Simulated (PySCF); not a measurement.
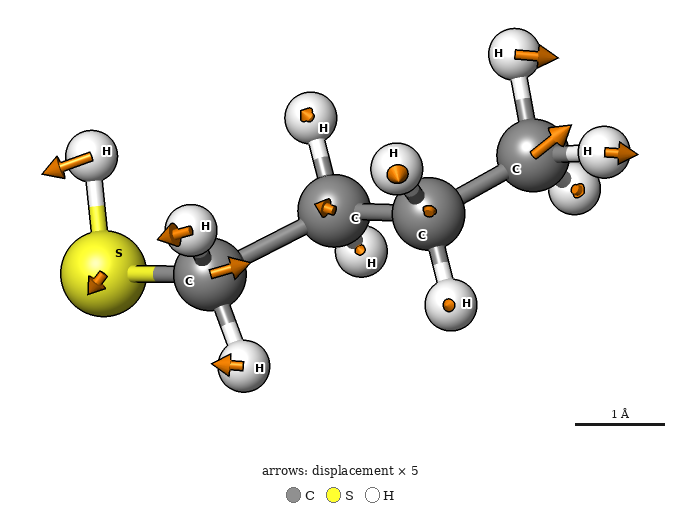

This is a relaxation of C₄H₁₀S. The starting structure is drawn; orange arrows show the displacements, magnified 5 times. The two geometries are superimposed by the best rigid fit.

Style: ball-and-stick. Shown from a free direction.

The start comes from MMFF94s. Its atoms were then displaced at random by about 0.03 Å.

Method: PySCF, PBE0-D3(BJ)/def2-SVP geometry optimisation, gas phase. 

Q: Describe the change and its energy.

A: Over 9 geometry steps the energy falls by 0.809 eV. The largest move after the best rigid fit is that of an H atom, 0.12 Å. By element the largest moves are H 0.12 Å, C 0.12 Å, S 0.06 Å. Among the contacts that change: C–C 1.637 → 1.519 Å, C–S 1.714 → 1.819 Å, C–C 1.448 → 1.521 Å, C–H 1.174 → 1.102 Å. Bond angles that change, for instance: C–C–H 99.6° → 110.5°, S–C–H 119.2° → 109.4°, C–C–H 101.8° → 111.2°. Cost: 58 s on 1 thread of Arm Neoverse V1, on a shared host.
